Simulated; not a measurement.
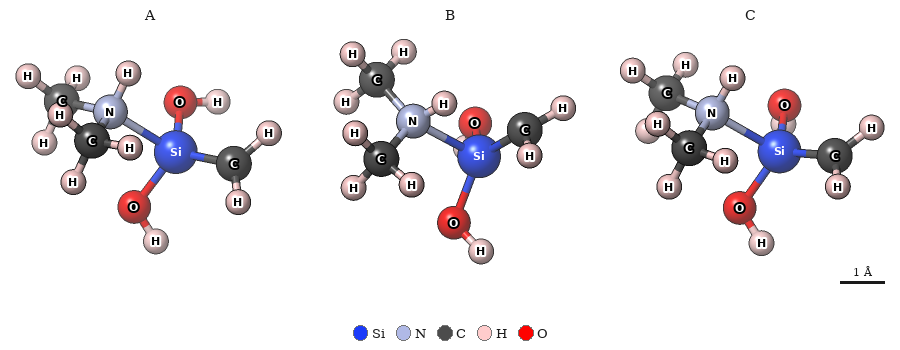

3 geometries from one relaxation of C$_{3}$H$_{11}$NO$_{2}$Si (started from a transition state, displaced along its imaginary mode), in shuffled order. Style: ball-and-stick. Shown from a free direction.

Theory: RKS PBE0-D4/def2-TZVP. Set-up: force threshold 0.005 eV/Å; at most 200 steps.

Put them in the order of the run, from the start to the converged end.

B, C, A. They are steps 0, 9, 21, at +0.849 eV, +0.142 eV relative to the last. The largest move after the best rigid fit is that of an H atom, 1.75 Å. By element the largest moves are H 1.75 Å, C 0.82 Å, O 0.62 Å, N 0.23 Å, Si 0.16 Å. Some distances before and after: H–N 0.927 → 1.018 Å, N–Si 1.978 → 1.953 Å, O–Si 1.639 → 1.659 Å, C–H 1.066 → 1.084 Å. Among the angles between lasting bonds that change: N–Si–C 89.4° → 116.6°, Si–N–H 78.3° → 101.6°, C–Si–O 130.0° → 119.7°. Among other motions, groups turn about O–Si by about 100°, N–Si by about 45°. Over 20 accepted moves (21 points after the start) the energy falls by 0.849 eV. The largest force component goes from 6.5 to 0.0046 eV/Å. The line search rejected the trial step at point 3 of the run, counted from 0.

The PBE0-D4/def2-TZVP run behind this (18 atoms in its input) took 44 s of wall time on one NVIDIA H100 GPU, with 2 threads of AMD EPYC 7R13. The command was `dft run in.yaml --threads 2 --pin off --events-out ev --progress --plain --max-ram 20480MiB --backend cuda --devices 0, --max-vram 18GiB`. The host and GPU were shared with other jobs. The program was a development build.
